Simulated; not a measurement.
## 1T-CaF2 monolayer in a perpendicular field

Aim: how the 1T-CaF2 monolayer screens a field along its normal, and what the field does to its bands. A positive field points along +c.

Method: plane-wave DFT, PBE-D3(BJ), built-in PAW.

## 1. The structure

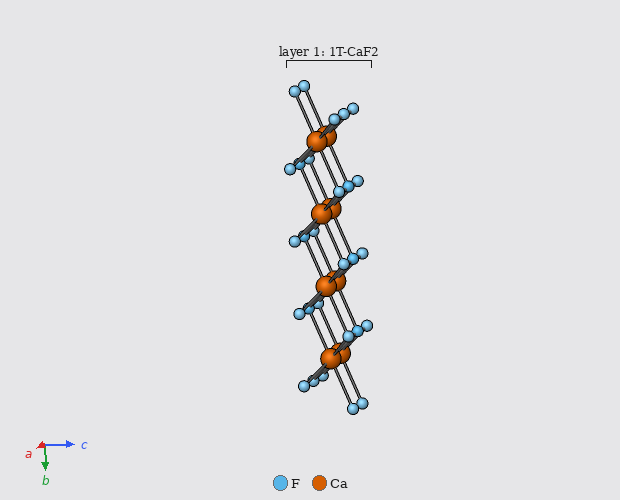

Start, viewed from the side, with the c axis across the page; fluorine blue, calcium orange. 1×3×1 cells are drawn. Some periodic images of atoms are drawn too.

The cell holds 3 atoms: 2 F and 1 Ca. Cell: a = 3.580 Å, b = 3.580 Å, c = 34.638 Å, α = 90.0°, β = 90.0°, γ = 120.0°. Vacuum lies along c.

## 2. Relaxation

The starting cell is a guess, so the in-plane lattice and the atoms are relaxed first, with the slab cut off from its images along the normal.

The input, input.yaml:

```yaml
crystal:
  lattice:
    - [3.58, 0.0, 0.0]
    - [-1.79, 3.1003709455, 0.0]
    - [0.0, 0.0, 34.6379452315]
  atoms:
    - { symbol: F, position: [0.6666666667, 0.3333333333, 0.4734691937] }
    - { symbol: Ca, position: [0.0, 0.0, 0.5] }
    - { symbol: F, position: [0.3333333333, 0.6666666667, 0.5265308063] }
  periodic: [true, true, false]
kpoints:
  mp_grid: { grid: [12, 12, 1] }
hamiltonian:
  xc: pbe
  dispersion: d3bj
scf:
  occupations: { method: fermi_dirac, width: 0.05 }
  convergence: { dr2_threshold: 1.0e-09 }
relax:
  f_tol: 0.004
  max_steps: 90
  cell: {}
output:
  write_potential: true
  write_density: true
  volumetric_format: npy
```

Started as:

```sh
> dft run input.yaml --threads 2 --pin off --max-ram 3072MiB --backend cpu --events-out ev --progress --plain --runs-dir out
```

Numbers of over 12 decimals in the logs are rounded to 6 here.

The log of the run:

```text
Warning: relax.cell: scf.convergence.dr2_threshold = 1e-9 eV is looser than the 2.14076305923e-10 eV advised for a relaxation that steers and ends on the stress (1e-10 eV for each atom of the cell: 3, times the square of relax.cell.stress_2d_tol = 0.05 N/m over 11.8 Å (the atoms' height at the walk's start and 5 Å past either face), 4.224e-2 GPa, over a crystal's default 0.05). What an SCF threshold leaves in a stress goes as its square root, and in the free energy as the threshold itself, and one threshold admits the most on a small cell: [figures from the program's tests cut] Set scf.convergence.dr2_threshold to 2.14076305923e-10 eV or tighter. [rest of the remark cut]
Engine: dft, x86_64-unknown-linux-gnu
Pseudopotentials: kind: paw
Pseudopotential: F, paw, valence charge 7, recommended cutoff 420 eV (normal), F.paw
Pseudopotential: Ca, paw, valence charge 10, recommended cutoff 420 eV (normal), Ca.paw
Functional definition: PBE
  parameter kappa = 0.804
  parameter beta = 0.066725
  exchange = pbe_x(kappa = kappa, mu = beta*pi^2/3)
  correlation = pbe_c(beta = beta)
Crystal: 3 atoms, lattice volume = 384.458 Å³
Basis set: ecut = 420 eV, 7405 PW (Γ), exchange–correlation on 48×48×480 points (8 copies of the dense FFT grid, shifted against one another)
Bands: 16, of which v1, the nominal top of the filled ones, is band 12 counted from 1 (11 counted from 0)
Symmetry: 12 space group operations
Space group: P-3m1 (ITA 164), of the structure as read, at distance tolerance 7.3e-5 Å
k-points: 19 of 144
Non-local potential: F, projectors of the file, l = 0: 2, l = 1: 2, l = 2: 1
Non-local potential: Ca, projectors of the file, l = 0: 3, l = 1: 2, l = 2: 2
PAW form: soft (Blöchl's): semilocal exchange-correlation on the pseudo side does not see the compensation charge
PAW one-centre angular grid: F, 110 points (default); XC on 64 Gauss nodes
PAW one-centre angular grid: Ca, 110 points (default); XC on 64 Gauss nodes
Initial density: superposition of atomic densities (neutral atoms: chi_scale 0, normalization atom), corrected by the library's trained network
Initial wavefunctions: pseudopotential atomic-orbital guess
Functional: x = pbe(κ = 0.804, μ = 0.219515), c = pbe(β = 0.066725)
SCF iter   1: F=—  HF=-3439.606502 eV  |F-HF|=—  |Δ(HF+E_count)|=         —  Δρ=6.61e-4  dr2=3.90e-3  ethr=1.77e-3  ⟨swp⟩=15.1  Hψ=3186  notcnv=0
preconditioner: auto → Resta (q_TF=auto, 1.718 Å⁻¹)  ε∞=1.3  [insulator: Δε(μ)=7.153 eV  Ē_g=17.726 eV  σ=0.050 eV  W_gap=1.00  n_scr=18 (ndim 8)  ℏωp=8.9 eV  f_vac=0.861  D(μ)=0.00/eV (n_scr^D=0)  ε∞_Penn≈1.3  vacuum switching on, ρ_ref=2.3e-2 e/Å³]
SCF iter   2: F=—  HF=-3439.607926 eV  |F-HF|=—  |Δ(HF+E_count)|=   1.42e-3  Δρ=7.93e-4  dr2=1.92e-3  ethr=1.62e-5  ⟨swp⟩=3.3  Hψ=867  notcnv=0
SCF iter   3: F=—  HF=-3439.607675 eV  |F-HF|=—  |Δ(HF+E_count)|=   2.51e-4  Δρ=1.53e-4  dr2=1.54e-4  ethr=7.99e-6  ⟨swp⟩=2.7  Hψ=556  notcnv=0
SCF iter   4: F=—  HF=-3439.607937 eV  |F-HF|=—  |Δ(HF+E_count)|=   2.62e-4  Δρ=1.07e-4  dr2=4.13e-5  ethr=6.41e-7  ⟨swp⟩=2.3  Hψ=501  notcnv=0
SCF iter   5: F=—  HF=-3439.607958 eV  |F-HF|=—  |Δ(HF+E_count)|=   2.11e-5  Δρ=1.54e-5  dr2=8.10e-7  ethr=1.72e-7  ⟨swp⟩=2.6  Hψ=494  notcnv=0
SCF iter   6: F=—  HF=-3439.608007 eV  |F-HF|=—  |Δ(HF+E_count)|=   4.94e-5  Δρ=1.94e-6  dr2=7.23e-9  ethr=3.37e-9  ⟨swp⟩=3.1  Hψ=675  notcnv=0
SCF iter   7: F=-3439.608007 eV  HF=-3439.608007 eV  |F-HF|=5.91e-12  |Δ(HF+E_count)|=   5.20e-9  Δρ=5.17e-7  dr2=8.47e-10  ethr=4.17e-12  ⟨swp⟩=11.2  Hψ=2281  notcnv=0
SCF 1 converged in 7 iterations: F = -3439.608007 eV  dr2 = 8.47e-10
  greatest PAW one-centre occupation: 0.995 electrons in one spin orbital (limit 2), on the Ca atom at site 1 (counted from 0), in its partial waves of l = 0
relax step   1: F+E_penalty+E_count = -3439.60800740 eV  Δ(F+E_penalty+E_count) = +0.000e0 eV  max|allowed force component| = 3.069e-1 eV/Å  Δτ_max = 0.0000 Å  P = +1.056 N/m  Ω = 384.458 Å³  fix = [c, alpha, beta]  reactions: c +0.000 N/m  (7 SCF iters, accepted)
Crystal: 3 atoms, lattice volume = 383.945 Å³
Basis set: ecut = 420 eV, 7381 PW (Γ), exchange–correlation on 48×48×480 points (8 copies of the dense FFT grid, shifted against one another)
Initial density: handed on by an earlier stage of this run
Initial wavefunctions: those handed on with the density
iter 1 solved again at ethr=9.97e-5 eV; its pass at ethr=3.10e-3 eV (dr2=2.39e-2 eV) is discarded
SCF iter   1: F=—  HF=-3439.634304 eV  |F-HF|=—  |Δ(HF+E_count)|=         —  Δρ=1.81e-3  dr2=2.39e-2  ethr=9.97e-5  ⟨swp⟩=2.0  Hψ=2275  notcnv=0
preconditioner: auto → Resta (q_TF=auto, 1.719 Å⁻¹)  ε∞=1.3  [insulator: Δε(μ)=7.089 eV  Ē_g=17.674 eV  σ=0.050 eV  W_gap=1.00  n_scr=18 (ndim 8)  ℏωp=8.9 eV  f_vac=0.858  D(μ)=0.00/eV (n_scr^D=0)  ε∞_Penn≈1.3  vacuum switching on, ρ_ref=2.3e-2 e/Å³]
SCF iter   2: F=—  HF=-3439.623755 eV  |F-HF|=—  |Δ(HF+E_count)|=   1.05e-2  Δρ=5.71e-4  dr2=1.94e-3  ethr=9.96e-5  ⟨swp⟩=2.9  Hψ=590  notcnv=0
SCF iter   3: F=—  HF=-3439.623045 eV  |F-HF|=—  |Δ(HF+E_count)|=   7.11e-4  Δρ=1.67e-4  dr2=5.04e-5  ethr=8.07e-6  ⟨swp⟩=2.6  Hψ=595  notcnv=0
SCF iter   4: F=—  HF=-3439.623019 eV  |F-HF|=—  |Δ(HF+E_count)|=   2.58e-5  Δρ=1.07e-4  dr2=2.36e-5  ethr=2.10e-7  ⟨swp⟩=2.9  Hψ=609  notcnv=0
SCF iter   5: F=—  HF=-3439.623014 eV  |F-HF|=—  |Δ(HF+E_count)|=   5.06e-6  Δρ=1.35e-5  dr2=3.34e-7  ethr=9.84e-8  ⟨swp⟩=3.3  Hψ=588  notcnv=0
SCF iter   6: F=—  HF=-3439.623058 eV  |F-HF|=—  |Δ(HF+E_count)|=   4.44e-5  Δρ=4.33e-6  dr2=6.62e-8  ethr=1.39e-9  ⟨swp⟩=3.3  Hψ=675  notcnv=0
SCF iter   7: F=—  HF=-3439.623058 eV  |F-HF|=—  |Δ(HF+E_count)|=   2.46e-8  Δρ=1.12e-6  dr2=4.17e-9  ethr=2.76e-10  ⟨swp⟩=2.8  Hψ=608  notcnv=0
SCF iter   8: F=-3439.623058 eV  HF=-3439.623058 eV  |F-HF|=2.66e-10  |Δ(HF+E_count)|=   1.12e-9  Δρ=1.24e-7  dr2=4.85e-11  ethr=4.17e-12  ⟨swp⟩=10.2  Hψ=2101  notcnv=0
SCF 2 converged in 8 iterations: F = -3439.623058 eV  dr2 = 4.85e-11
relax step   2: F+E_penalty+E_count = -3439.62305807 eV  Δ(F+E_penalty+E_count) = -1.505e-2 eV  max|allowed force component| = 3.334e-2 eV/Å  Δτ_max = 0.0565 Å  P = +0.188 N/m  Ω = 383.945 Å³  energy of the carried Pulay correction = +1.939e-4 eV  fix = [c, alpha, beta]  reactions: c +0.000 N/m  (8 SCF iters, accepted)
Crystal: 3 atoms, lattice volume = 385.520 Å³
iter 1 solved again at ethr=2.25e-6 eV; its pass at ethr=3.10e-3 eV (dr2=5.41e-4 eV) is discarded
SCF iter   1: F=—  HF=-3439.623412 eV  |F-HF|=—  |Δ(HF+E_count)|=         —  Δρ=2.69e-4  dr2=4.83e-4  ethr=2.25e-6  ⟨swp⟩=2.9  Hψ=2313  notcnv=0
[...]
SCF iter   5: F=—  HF=-3439.623216 eV  |F-HF|=—  |Δ(HF+E_count)|=   4.52e-5  Δρ=1.47e-6  dr2=4.18e-9  ethr=1.86e-9  ⟨swp⟩=3.0  Hψ=587  notcnv=0
SCF iter   6: F=-3439.623216 eV  HF=-3439.623216 eV  |F-HF|=3.06e-10  |Δ(HF+E_count)|=   7.00e-9  Δρ=3.21e-7  dr2=1.19e-10  ethr=4.17e-12  ⟨swp⟩=10.7  Hψ=2214  notcnv=0
SCF 3 converged in 6 iterations: F = -3439.623216 eV  dr2 = 1.19e-10
relax step   3: F+E_penalty+E_count = -3439.62321590 eV  Δ(F+E_penalty+E_count) = -1.578e-4 eV  max|allowed force component| = 2.039e-3 eV/Å  Δτ_max = 0.0094 Å  P = +0.135 N/m  Ω = 385.520 Å³  energy of the carried Pulay correction = -4.006e-4 eV  fix = [c, alpha, beta]  reactions: c +0.000 N/m  (6 SCF iters, accepted)
[...]
relax step   4: F+E_penalty+E_count = -3439.62291463 eV  Δ(F+E_penalty+E_count) = +3.013e-4 eV  max|allowed force component| = 4.617e-3 eV/Å  Δτ_max = 0.0033 Å  P = +0.031 N/m  Ω = 386.757 Å³  energy of the carried Pulay correction = -8.658e-4 eV  fix = [c, alpha, beta]  reactions: c +0.000 N/m  (6 SCF iters, accepted)
[...]
relax step   5: F+E_penalty+E_count = -3439.62284666 eV  Δ(F+E_penalty+E_count) = +6.797e-5 eV  max|allowed force component| = 7.003e-5 eV/Å  Δτ_max = 0.0003 Å  P = +0.001 N/m  Ω = 386.958 Å³  energy of the carried Pulay correction = -9.411e-4 eV  fix = [c, alpha, beta]  reactions: c +0.000 N/m  (5 SCF iters, accepted)
Basis set: ecut = 420 eV, 7423 PW (Γ), exchange–correlation on 50×50×480 points (8 copies of the dense FFT grid, shifted against one another)
Initial wavefunctions: pseudopotential atomic-orbital guess (no wavefunctions were taken with the density)
iter 1 solved again at ethr=3.72e-6 eV; its pass at ethr=3.10e-3 eV (dr2=8.92e-4 eV) is discarded
SCF iter   1: F=—  HF=-3439.623707 eV  |F-HF|=—  |Δ(HF+E_count)|=         —  Δρ=2.41e-5  dr2=3.11e-7  ethr=3.72e-6  ⟨swp⟩=3.8  Hψ=4143  notcnv=0
eigensolver tolerance schedule: the retry pair's looser diagonalisation over-reported the residual by 2868.83 of it (diagonalisation noise at an unbounded share of the residual, at the tolerance the schedule requests for it); recorded, not acted on — ethr = c·dr2/N_el stays at c = 1.0e-1
preconditioner: auto → Resta (q_TF=auto, 1.717 Å⁻¹)  ε∞=1.3  [insulator: Δε(μ)=7.137 eV  Ē_g=17.701 eV  σ=0.050 eV  W_gap=1.00  n_scr=18 (ndim 8)  ℏωp=8.9 eV  f_vac=0.858  D(μ)=0.00/eV (n_scr^D=0)  ε∞_Penn≈1.3  vacuum switching on, ρ_ref=2.3e-2 e/Å³]
SCF iter   2: F=—  HF=-3439.623786 eV  |F-HF|=—  |Δ(HF+E_count)|=   7.94e-5  Δρ=1.05e-5  dr2=1.02e-7  ethr=1.29e-9  ⟨swp⟩=4.7  Hψ=989  notcnv=0
SCF iter   3: F=—  HF=-3439.623806 eV  |F-HF|=—  |Δ(HF+E_count)|=   2.00e-5  Δρ=5.44e-6  dr2=1.81e-8  ethr=4.26e-10  ⟨swp⟩=2.1  Hψ=424  notcnv=0
iter 4 met the thresholds in force, and the SCF goes on: an eigenvalue changes by 4.79 meV, over its tolerance of 1.07 meV (output.eigenvalues, Limitations)
SCF iter   4: F=-3439.623816 eV  HF=-3439.623816 eV  |F-HF|=2.23e-7  |Δ(HF+E_count)|=   1.00e-5  Δρ=5.76e-7  dr2=4.85e-10  ethr=4.17e-12  ⟨swp⟩=22.9  Hψ=3315  notcnv=0
iter 5 met the thresholds in force, and the SCF goes on: an eigenvalue changes by 8.88 meV, over its tolerance of 1.01 meV (output.eigenvalues, Limitations)
SCF iter   5: F=-3439.623816 eV  HF=-3439.623816 eV  |F-HF|=5.63e-8  |Δ(HF+E_count)|=   1.67e-7  Δρ=1.50e-7  dr2=2.38e-11  ethr=2.02e-12  ⟨swp⟩=7.9  Hψ=1957  notcnv=0
Mixer restart at iter 5: flushing history
SCF iter   6: F=-3439.623816 eV  HF=-3439.623816 eV  |F-HF|=2.50e-11  |Δ(HF+E_count)|=   5.64e-8  Δρ=4.38e-8  dr2=4.08e-12  ethr=1.00e-12  ⟨swp⟩=7.8  Hψ=1746  notcnv=0
SCF 6 converged in 6 iterations: F = -3439.623816 eV  dr2 = 4.08e-12
relax step   6: F+E_penalty+E_count = -3439.62381638 eV  Δ(F+E_penalty+E_count) = -9.697e-4 eV  max|allowed force component| = 3.372e-5 eV/Å  Δτ_max = 0.0000 Å  P = +0.025 N/m  Ω = 386.958 Å³  fix = [c, alpha, beta]  reactions: c +0.000 N/m  stress off target by 2.52e-2 N/m on what of the cell is left free  SCF on the basis re-selected at this cell (its energy is not comparable with the rows above)  (6 SCF iters)
basis re-selected at this cell: Δ(F+E_penalty+E_count) = -9.697e-4 eV, ΔP = +0.024 N/m vs the last step (what re-selecting the basis moved, of the pressure what is left beyond the Pulay correction that the steps carried, after the strain that the cell walked since its last selection, with what the two solves' SCF thresholds leave and, on support functions, any second-order correction that the steps lacked; it is no measure of the basis error at this ecutwfc). The dense FFT grid was sized anew with the basis: this SCF ran on 25×25×240 points, the steps before it on 24×24×240, so part of this shift can come from that change (see relax.cell in the input reference). [rest of the remark cut]
WARN: The output density's exchange-correlation potential varies sharply where the density is thin. Do not read a vacuum level from v_tot or v_xc, or from such a field of the output density. On a cell that repeats whose density bears no net charge and no dipole along the vacuum's axis use v_es (v_loc + v_h of the components); under efield.dipole_correction with no amplitude use v_es + v_field, which holds any externa [...]
SCF converged after 6 iterations
an eigenvalue changed by more than its tolerance at an iteration that met the thresholds in force, so the SCF went on 2 times, its first undamped step at iteration 5: the last check found none over its tolerance
Free energy (F): -3439.623816 eV
Harris-Foulkes:  -3439.623816 eV  (|F-HF|=2.50e-11)
Internal energy: -3439.623816 eV  (E = F + TS)
E sigma→0 (E₀):  -3439.623816 eV
Fermi energy:    -5.187376 eV
--- Per-component energies (eV) ---
  E_band       = -470.140795
  E_kinetic    = 693.000292
  E_local      = -37695.771366  (includes V_loc(G=0)·N_el)
  E_nonlocal   = 210.085822
  E_hartree    = 18448.577431
  E_xc         = -298.593957
  E_vxc        = -377.963865  (∫ρ·V_xc dr)
  E_paw        = -1259.414197  (= ΣΔE_a)
  E_vpaw       = -196.650548  (= ΣTr[D̂ρ^β])
  E_aug_tail   = 0.004120  (compensation charges beyond the density's cutoff)
  E_ewald      = 16462.706456
  E_disp       = -0.218417  (pairwise vdW)
  E_smearing   = -0.000000  (= −TS)
  E_closure    = 0.000000  (closes the sum)
  Σ components = -3439.623816   (vs F -3439.623816, Δ=0.00e0)
--- Forces (eV/Å), atoms counted from 1 ---
  atom   1  F     -0.00000000     0.00000000     0.00003372
  atom   2  Ca    -0.00000000    -0.00000000     0.00000000
  atom   3  F     -0.00000000    -0.00000000    -0.00003372
  max |Σ_I F_I| component: 4.63e-18 eV/Å
--- 2D stress c σ (N/m, compression-positive) ---
        0.025200       0.000000       0.000000
        0.000000       0.025200      -0.000000
        0.000000      -0.000000       0.000000
  P = ½ c Tr σ = 0.0252 N/m
--- Band table (eV; the first three rows and the last of 19) ---
  k-point 0: bands = [... 8 lower, -10.0045, -9.0287, -9.0167, -9.0167, -1.7106 (-1.7106°), -0.6795 (-0.6795°), 0.1092, 0.1942]
  k-point 1: bands = [... 8 lower, -9.9926, -9.0765, -9.0379, -8.9968, -1.5716 (-1.5716°), -0.6022 (-0.6022°), 0.2179, 0.2916]
  k-point 2: bands = [... 8 lower, -9.9768, -9.2031, -9.0968, -8.9267, -1.1936 (-1.1936°), -0.3858 (-0.3858°), 0.3567, 0.5394]
  k-point 18: bands = [... 8 lower, -9.9121, -9.1486, -9.1176, -9.1176, 0.1894, 0.4565, 0.4565, 1.9675]
  ° read free of the cell's end (the report's vacuum.weakly_bound_levels)
--- Relaxed structure (5 steps of the walk, 5 accepted, 1 SCFs on fresh bases) ---
  F+E_penalty+E_count = -3439.62381638 eV   max|allowed force component| = 3.372e-5 eV/Å   (the final SCF, on the basis selected at the relaxed cell)
  cell:  # Å, volume = 386.9580 Å³
    - [3.591621, 0.0, 0]
    - [-1.795811, 3.110435, 0]
    - [0, 0, 34.6379452315]
  atoms:
    - { symbol: F, position: [0.666667, 0.333333, 0.472194] }
    - { symbol: Ca, position: [0, 0, 0.500000] }
    - { symbol: F, position: [0.333333, 0.666667, 0.527806] }
```

Elapsed: 6.5 s, on 2 threads of AMD EPYC 9R45, shared host; peak memory 0.64 GiB.

Relaxation path:

| step | energy less that of the first step (eV) | largest force component (eV/Å) | volume (Å³) |
| --- | --- | --- | --- |
| 1 | 0.0000 | 0.3069 | 384.46 |
| 2 | -0.0151 | 0.0333 | 383.94 |
| 3 | -0.0152 | 0.0020 | 385.52 |
| 4 | -0.0149 | 0.0046 | 386.76 |
| 5 | -0.0148 | 0.0001 | 386.96 |
| 6* | -0.0158 | 0.0000 | 386.96 |

Relaxation steps marked * repeat the geometry before them on a plane-wave basis chosen anew for their cell, so energy and pressure can jump there.

Forces are held to the 12 operations that the run works with; a distortion that breaks them can't arise in this run.

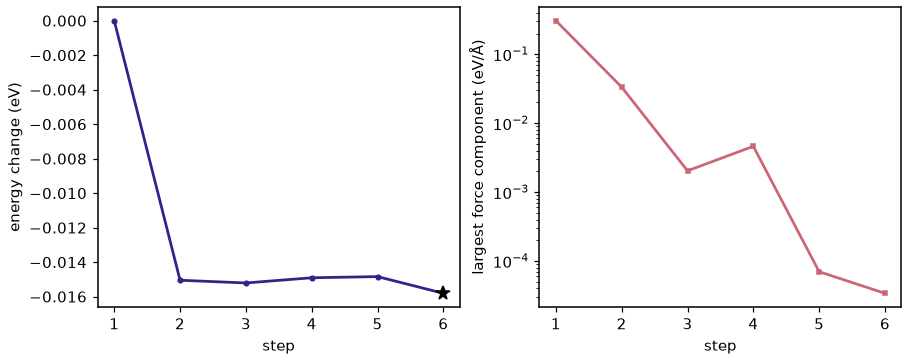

Energy and largest force along the relaxation. Stars mark steps on a basis chosen anew.

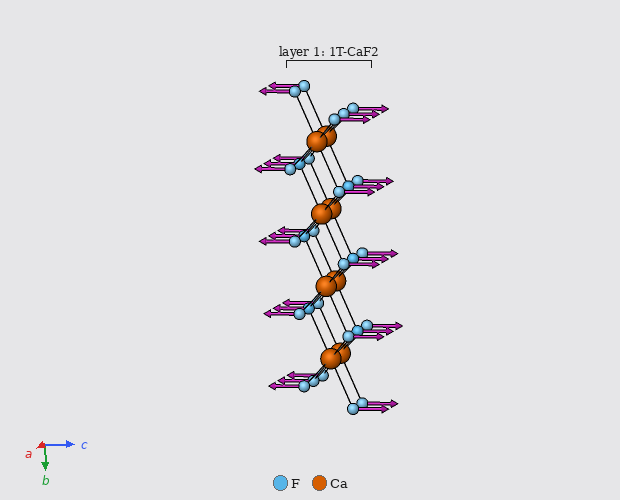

Displacements in the relaxation, exaggerated, measured against the changing cell; the longest in the cell stands for 0.04 Å. 1×3×1 cells are drawn. Some periodic images of atoms are drawn too.

| cell as run | before | after | change |
| --- | --- | --- | --- |
| a (Å) | 3.580 | 3.592 | +0.3 % |
| b (Å) | 3.580 | 3.592 | +0.3 % |

The atoms that moved most (Å, along periodic axes as changes of fractional coordinates times the final cell, across vacuum about the mean position):

| atom | dx | dy | dz | length |
| --- | --- | --- | --- | --- |
| F1 | 0.000 | 0.000 | -0.044 | 0.044 |
| F3 | 0.000 | 0.000 | 0.044 | 0.044 |

Final coordinates:

```xyz
3
Lattice="3.5916 0.0000 0.0000 -1.7958 3.1104 0.0000 0.0000 0.0000 34.6379" Properties=species:S:1:pos:R:3
F     1.7958    1.0368   16.3558
Ca    0.0000    0.0000   17.3190
F     0.0000    2.0736   18.2821
```

This step gave:

```yaml
gap_on_the_k_mesh: 7.137 eV
```

The lattice constant a goes from 3.580 to 3.592 Å.

(Part 1 of 2 ends here.)

[Logs are printed without paths, hosts, clocks, repeated set-up lines and the standing remarks that a program may print on its own settings, such as how far it seeks lower states.]

[Hosts, paths, dates, database ids (printed as entryN), source tags and the programs' standing remarks are cut or masked in the printed files.]

[Maps of the electrostatic potential energy from the program leave out the sawtooth potential of an applied field or a dipole correction, so their vacuum need not be flat; planar profiles and work functions include it.]
